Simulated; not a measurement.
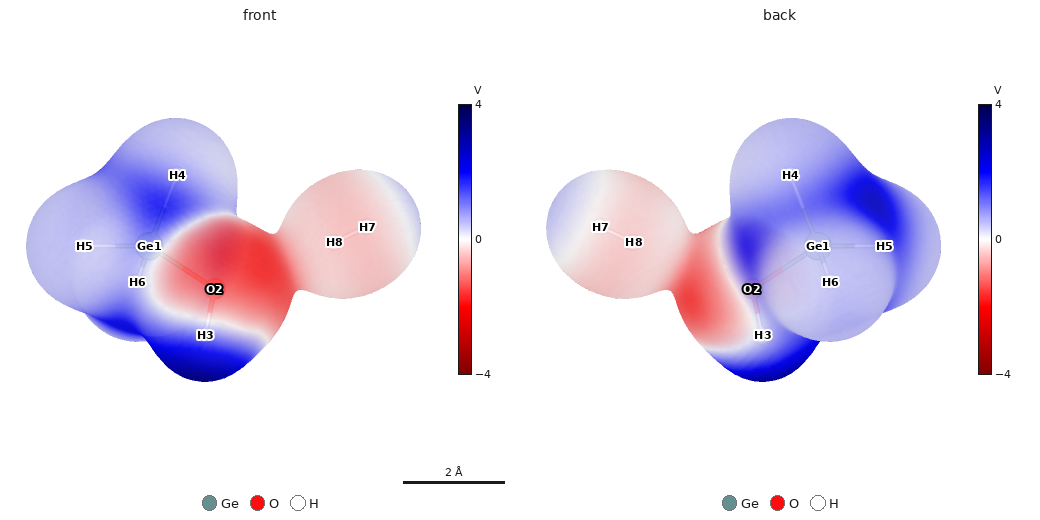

Figure. GeH4O···H2. The molecular electrostatic potential painted on the density surface at 0.004 e/bohr³, seen from the front and from behind; the colour scale runs from red (negative) to blue (positive).

All numbers below come from RKS B3LYP-D4/def2-mTZVP.

```
atom    x (Å)    y (Å)    z (Å)
  Ge  -0.3831   0.3999  -0.1830
   O  -0.2305  -0.2374   1.4947
   H  -1.0516  -0.1907   2.0015
   H   1.0171   0.2025  -0.7777
   H  -0.7726   1.8942  -0.1446
   H  -1.4528  -0.4010  -0.9577
   H   2.1076  -2.5337   1.8659
   H   1.5723  -2.0183   1.8391
```

Q: Describe the electrostatic potential map.

A: The most negative region (about −1.7 V, or −39 kcal/mol for a unit charge) lies over O2, the most positive (about +3.2 V, or +74 kcal/mol for a unit charge) over H3. O2 is a likely acceptor of a hydrogen bond.

Run time: the B3LYP-D4/def2-mTZVP relaxation behind this (8 atoms in its input) took 77 s (wall time) on one thread of Arm Neoverse V1, with a peak memory of 0.14 GiB. The host was shared with other jobs. The program was a development build.
